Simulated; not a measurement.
# Minibands of ZrS2/MgBr2 superlattices, part 2 of 5

Wanted: band edges and complex bands along the stacking of ZrS2/MgBr2. The crystals are ZrS2 1T layers and MgBr2 1T layers, on a common net of side 3.83 Å (+4.4 % and +0.0 % against typed lattice constants near PBE's). Layer spacings come from each crystal relaxed along the normal on that net, and the joins take the mean spacing. The stacks are then relaxed. The first steps treat the bulk crystals alone. r2SCAN has lattice constants of its own, so the true strain differs.

r2SCAN+D3(BJ) DFT, plane waves, PAW files (the session's first sound run).

So far: The starting structure; Relaxing along the normal, strain 0.0436, crystal ZrS2 1T layers.

## 3. Band edges, strain 0.0436, crystal ZrS2 1T layers

This step: r2SCAN DFT, plane waves, PAW files.

The band edges of this cell are searched, off the mesh as well.

Contents of input.yaml:

```yaml
crystal:
  lattice:
    - [3.83, 0.0, 0.0]
    - [-1.915, 3.3168772965, 0.0]
    - [0.0, 0.0, 5.7183728588]
  atoms:
    - { symbol: S, position: [0.3333333333, 0.6666666667, 0.0100776701] }
    - { symbol: Zr, position: [0.0, 0.0, 0.2487135506] }
    - { symbol: S, position: [0.6666666667, 0.3333333333, 0.4873494311] }
kpoints:
  mp_grid: { grid: [8, 8, 4] }
  band_path: { path: [VBM, CBM], npoints: 24 }
scf:
  occupations: { method: fixed }
  max_iter: 120
hamiltonian:
  xc: r2scan
output:
  eigenvalues: true
checkpoint:
  write: ZrS2.run
  compress: false
  write_wavefunctions: false
```

On the command line:

```bash
$ dft run input.yaml --threads 4 --pin off --max-ram 10240MiB --backend cpu --events-out ev --progress --plain --runs-dir out
```

Numbers of over 12 decimals in the logs are rounded to 6 here.

Output:

```text
[...]
Crystal: 3 atoms, lattice volume = 72.644 Å³
Basis set: ecut = 500 eV, 1839 PW (Γ), exchange–correlation on 120×120×180 points (64 copies of the dense FFT grid, shifted against one another)
Bands: 16, of which v1, the nominal top of the filled ones, is band 12 counted from 1 (11 counted from 0)
Symmetry: 12 space group operations
[...]
k-points: 35 of 256
[...]
SCF iter   1: F=—  HF=-6011.926712 eV  |F-HF|=—  |Δ(HF+E_count)|=         —  Δρ=7.41e-3  dr2=7.54e-2  dr2_τ=3.17e-2  ethr=1.77e-3  ⟨swp⟩=5.0  Hψ=2777  notcnv=0  defer=61
[...]
SCF iter   6: F=-6011.942121 eV  HF=-6011.942121 eV  |F-HF|=3.50e-9  |Δ(HF+E_count)|=   7.20e-7  Δρ=6.39e-6  dr2=4.52e-8  dr2_τ=3.41e-9  ethr=4.17e-10  ⟨swp⟩=5.2  Hψ=2100  notcnv=0
SCF 1 converged in 6 iterations: F = -6011.942121 eV  dr2 = 4.52e-8
[...]
NSCF: frozen V_eff on 34 k-points
[...]
SCF converged after 6 iterations
Free energy (F): -6011.942121 eV
[...]
Internal energy: -6011.942121 eV  (E = F + TS)
E sigma→0 (E₀):  -6011.942121 eV
Fermi energy:    6.338812 eV
[...]
--- Band table (eV; the first three rows and the last of 35) ---
  k-point 0: bands = [... 8 lower, 2.9668, 5.8160, 5.8160, 6.3388, 7.8592, 7.8592, 9.0525, 11.3438]
  k-point 1: bands = [... 8 lower, 2.9894, 5.5580, 5.7402, 5.7402, 7.8367, 7.8367, 9.1446, 11.5436]
  k-point 2: bands = [... 8 lower, 3.1273, 4.5998, 5.6662, 5.6662, 7.8132, 7.8132, 9.1844, 11.7624]
  k-point 34: bands = [... 8 lower, 3.3703, 3.9977, 4.5098, 4.8081, 8.3477, 9.1984, 9.3363, 11.3228]
```

It took 7.8 s on 4 threads of AMD EPYC 7R43, shared host; peak memory 0.55 GiB.

Numbers from this step:

```yaml
free_energy: -6011.9421 eV
gap_on_the_k_mesh: 1.355 eV
gap_on_path: 1.355 eV, by band count; negative where bands overlap
edge_places_on_path: 0, 1.095 1/A along the path
```

The electronic bands at the labelled points (eV, zero at the Fermi level (highest filled level under fixed occupations); v1 is the highest filled band, c1 the lowest empty one):

```
point     v4     v3     v2     v1    c1    c2    c3    c4
  VBM  -3.37  -0.52  -0.52   0.00  1.52  1.52  2.71  5.00
  CBM  -2.98  -2.14  -1.48  -0.82  1.35  2.92  3.03  5.13
```

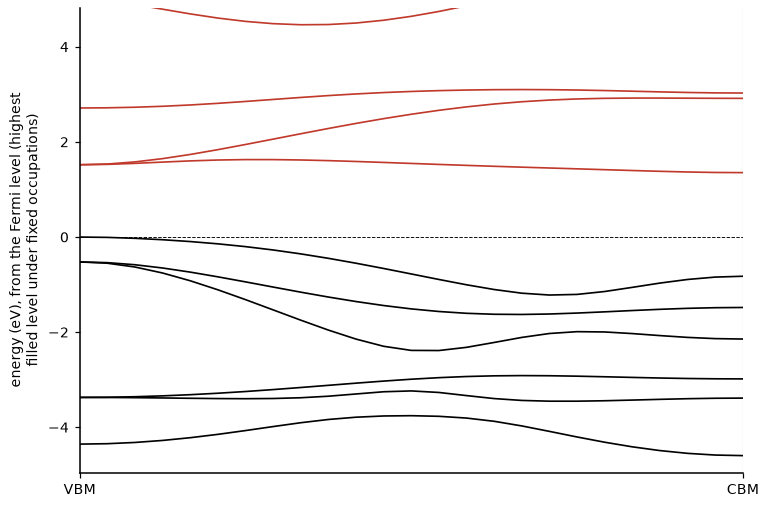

Electronic bands along the path; lines of filled and empty bands in two colours.

The searched edges give 1.35 eV, as on the mesh.

## 4. Relaxing along the normal, strain 0, crystal MgBr2 1T layers

This step: r2SCAN+D3(BJ) DFT, plane waves, PAW files.

System of this step: MgBr2. The structure is trigonal, space group P-3m1 (No. 164). Conventional cell: a = 3.830 Å, b = 3.830 Å, c = 6.260 Å, α = 90.00°, β = 90.00°, γ = 120.00°. Nearest to Br lie 3 Mg at 2.67 Å. Nearest to Mg lie 6 Br at 2.67 Å. Farther neighbours and most contacts between anions are not listed.

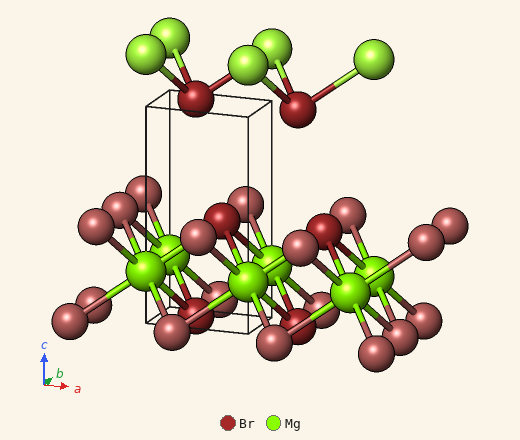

The cell of this step (bromine red, magnesium green). 2×1×1 cells are drawn. Some periodic images of atoms are drawn too.

The crystal is held to the common net and relaxed along the normal.

Contents of input.yaml:

```yaml
crystal:
  lattice:
    - [3.83, 0.0, 0.0]
    - [-1.915, 3.3168772965, 0.0]
    - [0.0, 0.0, 6.26]
  atoms:
    - { symbol: Br, position: [0.3333333333, 0.6666666667, 0.0] }
    - { symbol: Mg, position: [0.0, 0.0, 0.2396166134] }
    - { symbol: Br, position: [0.6666666667, 0.3333333333, 0.4792332268] }
kpoints:
  mp_grid: { grid: [8, 8, 4] }
scf:
  occupations: { method: fixed }
  max_iter: 120
hamiltonian:
  xc: r2scan
  dispersion: d3bj
output: {}
relax:
  f_tol: 0.01
  max_steps: 40
  cell: { fix: [a, b, angles] }
```

Output:

```text
[...]
Crystal: 3 atoms, lattice volume = 79.525 Å³
Basis set: ecut = 500 eV, 1985 PW (Γ), exchange–correlation on 120×120×192 points (64 copies of the dense FFT grid, shifted against one another)
Bands: 16, of which v1, the nominal top of the filled ones, is band 12 counted from 1 (11 counted from 0)
Symmetry: 12 space group operations
[...]
k-points: 35 of 256
[...]
SCF iter   1: F=—  HF=-7517.592634 eV  |F-HF|=—  |Δ(HF+E_count)|=         —  Δρ=4.57e-3  dr2=1.82e-2  dr2_τ=7.43e-3  ethr=1.77e-3  ⟨swp⟩=5.7  Hψ=2826  notcnv=0  defer=66
[...]
SCF iter   6: F=-7517.628242 eV  HF=-7517.628242 eV  |F-HF|=5.44e-9  |Δ(HF+E_count)|=   1.83e-7  Δρ=3.18e-6  dr2=6.63e-9  dr2_τ=2.93e-10  ethr=4.17e-10  ⟨swp⟩=5.0  Hψ=2164  notcnv=0
SCF 1 converged in 6 iterations: F = -7517.628242 eV  dr2 = 6.63e-9
[...]
relax step   1: F+E_penalty+E_count = -7517.62824175 eV  Δ(F+E_penalty+E_count) = +0.000e0 eV  max|allowed force component| = 2.701e-2 eV/Å  Δτ_max = 0.0000 Å  P = -0.121 GPa  Ω = 79.525 Å³  fix = [a, b, alpha, beta, gamma]  reactions: a -0.130, b -0.130 GPa  (6 SCF iters, dr2 threshold 1.00e-7 eV, accepted)
Crystal: 3 atoms, lattice volume = 79.638 Å³
[...]
SCF iter   5: F=-7517.628130 eV  HF=-7517.628130 eV  |F-HF|=4.34e-9  |Δ(HF+E_count)|=   1.04e-7  Δρ=1.80e-6  dr2=2.12e-9  dr2_τ=5.05e-10  ethr=1.90e-10  ⟨swp⟩=5.0  Hψ=2044  notcnv=0
SCF 2 converged in 5 iterations: F = -7517.628130 eV  dr2 = 2.12e-9
relax step   2: F+E_penalty+E_count = -7517.62813036 eV  Δ(F+E_penalty+E_count) = +1.114e-4 eV  max|allowed force component| = 3.798e-2 eV/Å  Δτ_max = 0.0110 Å  P = +0.071 GPa  Ω = 79.638 Å³  energy of the carried Pulay correction = -1.785e-5 eV  fix = [a, b, alpha, beta, gamma]  (5 SCF iters, dr2 threshold 4.56e-8 eV, rejected (line search))
Crystal: 3 atoms, lattice volume = 79.598 Å³
[...]
SCF iter   7: F=-7517.628343 eV  HF=-7517.628343 eV  |F-HF|=3.64e-12  |Δ(HF+E_count)|=  1.44e-10  Δρ=5.30e-8  dr2=1.83e-12  dr2_τ=7.05e-14  ethr=1.00e-12  ⟨swp⟩=7.0  Hψ=2732  notcnv=0
SCF 3 converged in 7 iterations: F = -7517.628343 eV  dr2 = 1.83e-12
relax step   3: F+E_penalty+E_count = -7517.62834316 eV  Δ(F+E_penalty+E_count) = -1.014e-4 eV  max|allowed force component| = 1.786e-4 eV/Å  Δτ_max = 0.0050 Å  P = -0.045 GPa  Ω = 79.598 Å³  energy of the carried Pulay correction = -1.152e-5 eV  fix = [a, b, alpha, beta, gamma]  reactions: a -0.072, b -0.072 GPa  (7 SCF iters, accepted)
[...]
SCF iter   1: F=—  HF=-7517.628354 eV  |F-HF|=—  |Δ(HF+E_count)|=         —  Δρ=1.13e-6  dr2=4.03e-10  dr2_τ=3.38e-10  ethr=2.56e-7  ⟨swp⟩=3.2  Hψ=4355  notcnv=0  defer=70
eigensolver tolerance schedule: the retry pair's looser diagonalisation over-reported the residual by 152473.38 of it (diagonalisation noise at an unbounded share of the residual, at the tolerance the schedule requests for it); recorded, not acted on — ethr = c·dr2/N_el stays at c = 1.0e-1
[...]
SCF iter   2: F=—  HF=-7517.628354 eV  |F-HF|=—  |Δ(HF+E_count)|=   1.26e-8  Δρ=6.82e-7  dr2=1.25e-10  dr2_τ=8.83e-11  ethr=1.68e-12  ⟨swp⟩=4.3  Hψ=1656  notcnv=0  defer=70
[...]
SCF iter   4: F=-7517.628354 eV  HF=-7517.628354 eV  |F-HF|=9.09e-12  |Δ(HF+E_count)|=  8.73e-11  Δρ=7.33e-8  dr2=8.53e-13  dr2_τ=7.13e-13  ethr=1.00e-12  ⟨swp⟩=6.3  Hψ=2654  notcnv=0
SCF 4 converged in 4 iterations: F = -7517.628354 eV  dr2 = 8.53e-13
relax step   4: F+E_penalty+E_count = -7517.62835359 eV  Δ(F+E_penalty+E_count) = -1.043e-5 eV  max|allowed force component| = 1.817e-4 eV/Å  Δτ_max = 0.0000 Å  P = -0.045 GPa  Ω = 79.598 Å³  fix = [a, b, alpha, beta, gamma]  reactions: a -0.071, b -0.071 GPa  stress off target by 7.42e-3 GPa on what of the cell is left free  SCF on the basis re-selected at this cell (its energy is not comparable with the rows above)  (4 SCF iters)
basis re-selected at this cell: Δ(F+E_penalty+E_count) = -1.043e-5 eV, ΔP = -0.000 GPa vs the last step (what re-selecting the basis moved, of the pressure what is left beyond the Pulay correction that the steps carried, after the strain that the cell walked since its last selection, with what the two solves' SCF thresholds leave and, on support functions, any second-order correction that the steps lacked; it is no m [...]
SCF converged after 4 iterations
Free energy (F): -7517.628354 eV
[...]
Internal energy: -7517.628354 eV  (E = F + TS)
E sigma→0 (E₀):  -7517.628354 eV
Fermi energy:    2.384598 eV
[...]
--- Forces (eV/Å), atoms counted from 1 ---
  atom   1  Br    -0.00000000    -0.00000000    -0.00018165
  atom   2  Mg    -0.00000000     0.00000000     0.00000000
  atom   3  Br    -0.00000000     0.00000000     0.00018165
  max |Σ_I F_I| component: 1.85e-17 eV/Å
--- Stress (GPa, compression-positive) ---
       -0.071482       0.000000       0.000000
        0.000000      -0.071482       0.000000
       -0.000000       0.000000       0.007424
  P = ⅓ Tr σ = -0.0452 GPa (-0.452 kbar)
--- Relaxed structure (3 steps of the walk, 2 accepted, 1 SCFs on fresh bases) ---
[...]
cell:  # Å, volume = 79.5980 Å³
    - [3.830000, 0, 0.0]
    - [-1.915000, 3.316877, 0.0]
    - [0.0, 0.0, 6.265762]
  atoms:
    - { symbol: Br, position: [0.333333, 0.666667, 0.000802265] }
    - { symbol: Mg, position: [0, 0, 0.239617] }
    - { symbol: Br, position: [0.666667, 0.333333, 0.478431] }
```

The job ended after 11 s (4 threads; peak memory 0.63 GiB; 40 s of CPU time).

Relaxation path:

```
step  energy less that of the first step (eV)  largest force component (eV/Å)  pressure (GPa)  volume (Å³)
   1                                   0.0000                          0.0270           -0.12        79.52
   2                                   0.0001                          0.0380            0.07        79.64
   3                                  -0.0001                          0.0002           -0.05        79.60
  4*                                  -0.0001                          0.0002           -0.05        79.60
```

Relaxation steps marked * repeat the geometry before them on a plane-wave basis chosen anew for their cell, so energy and pressure can jump there. Relaxation step 2 was tried and not accepted.

Forces are held to the 12 operations that the run works with; a distortion that breaks them can't arise in this run.

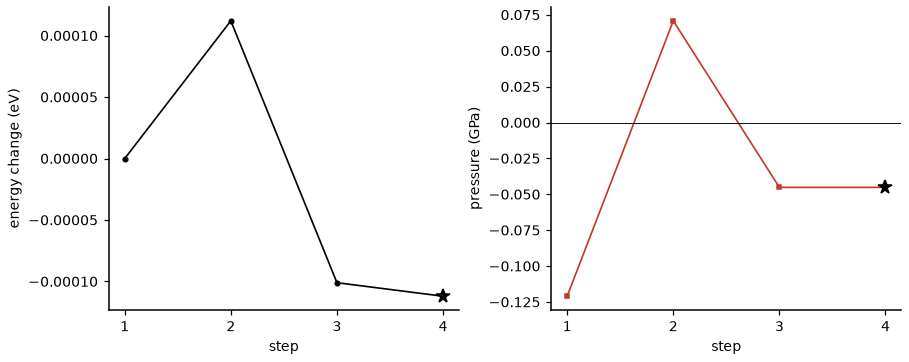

Energy and pressure along the relaxation. Stars mark steps on a basis chosen anew.

```
conventional cell, symmetrised  before  after  change
                         a (Å)   3.830  3.830  +0.0 %
                         b (Å)   3.830  3.830  +0.0 %
                         c (Å)   6.260  6.266  +0.1 %
              volume (Å³/atom)   26.51  26.53  +0.1 %
```

The relaxed structure:

```xyz
3
Lattice="3.8300 0.0000 0.0000 -1.9150 3.3169 0.0000 0.0000 0.0000 6.2658" Properties=species:S:1:pos:R:3 pbc="T T T"
Br    0.0000    2.2113    0.0050
Mg    0.0000    0.0000    1.5014
Br    1.9150    1.1056    2.9977
```

This step gave:

```yaml
free_energy: -7517.6284 eV
fermi_energy: 2.385 eV
pressure: -0.04518 GPa
```

## 5. The bulk crystal and its band edges, strain 0, crystal MgBr2 1T layers

This step: r2SCAN DFT, plane waves, PAW files.

The band edges of the next crystal.

Contents of input.yaml:

```yaml
crystal:
  lattice:
    - [3.83, 0.0, 0.0]
    - [-1.915, 3.3168772965, 0.0]
    - [0.0, 0.0, 6.2657618746]
  atoms:
    - { symbol: Br, position: [0.3333333333, 0.6666666667, 0.0008022648] }
    - { symbol: Mg, position: [0.0, 0.0, 0.2396166134] }
    - { symbol: Br, position: [0.6666666667, 0.3333333333, 0.478430962] }
kpoints:
  mp_grid: { grid: [8, 8, 4] }
  band_path: { path: [VBM, CBM], npoints: 24 }
scf:
  occupations: { method: fixed }
  max_iter: 120
hamiltonian:
  xc: r2scan
output:
  eigenvalues: true
checkpoint:
  write: MgBr2.run
  compress: false
  write_wavefunctions: false
```

Output:

```text
[...]
Crystal: 3 atoms, lattice volume = 79.598 Å³
Basis set: ecut = 500 eV, 1985 PW (Γ), exchange–correlation on 120×120×192 points (64 copies of the dense FFT grid, shifted against one another)
Bands: 16, of which v1, the nominal top of the filled ones, is band 12 counted from 1 (11 counted from 0)
Symmetry: 12 space group operations
[...]
k-points: 35 of 256
[...]
SCF iter   1: F=—  HF=-7517.226359 eV  |F-HF|=—  |Δ(HF+E_count)|=         —  Δρ=4.57e-3  dr2=1.82e-2  dr2_τ=7.48e-3  ethr=1.77e-3  ⟨swp⟩=5.7  Hψ=2823  notcnv=0  defer=66
[...]
SCF iter   6: F=-7517.262290 eV  HF=-7517.262290 eV  |F-HF|=5.60e-9  |Δ(HF+E_count)|=   1.78e-7  Δρ=3.15e-6  dr2=6.49e-9  dr2_τ=2.96e-10  ethr=4.17e-10  ⟨swp⟩=6.4  Hψ=2396  notcnv=0
SCF 1 converged in 6 iterations: F = -7517.262290 eV  dr2 = 6.49e-9
[...]
SCF converged after 6 iterations
Free energy (F): -7517.262290 eV
[...]
Internal energy: -7517.262290 eV  (E = F + TS)
E sigma→0 (E₀):  -7517.262290 eV
Fermi energy:    2.384626 eV
[...]
--- Band table (eV; the first three rows and the last of 35) ---
  k-point 0: bands = [... 8 lower, 1.7609, 2.1958, 2.1958, 2.3846, 7.5818, 9.0317, 11.9794, 11.9794]
  k-point 1: bands = [... 8 lower, 1.7973, 1.7973, 2.1570, 2.1570, 8.1462, 9.0810, 11.8768, 11.8768]
  k-point 2: bands = [... 8 lower, 1.8440, 1.8440, 2.1078, 2.1078, 8.7804, 9.0631, 11.7958, 11.7958]
  k-point 34: bands = [... 8 lower, -0.1003, 0.4380, 1.7610, 1.8318, 9.6109, 10.4756, 10.7571, 12.4232]
```

The job ended after 4.9 s (4 threads; peak memory 0.54 GiB; 17 s of CPU time).

This step gave:

| Quantity | Value |
| --- | --- |
| free energy | -7517.2623 eV |
| gap on the k-mesh | 5.197 eV |
| gap on path | 5.197 eV, by band count; negative where bands overlap |
| edge places on path | 0, 0 1/A along the path |

Levels at VBM (eV): -3.46, -0.62, -0.62, -0.19, -0.19, 0.00, 5.20, 6.65.

The searched edges give 5.20 eV, as on the mesh.

(Continued in part 3 of 5.)

[Logs are printed without paths, hosts, clocks, repeated set-up lines and the standing remarks that a program may print on its own settings, such as how far it seeks lower states.]

[Hosts, paths, dates, database ids (printed as entryN), source tags and the programs' standing remarks are cut or masked in the printed files.]
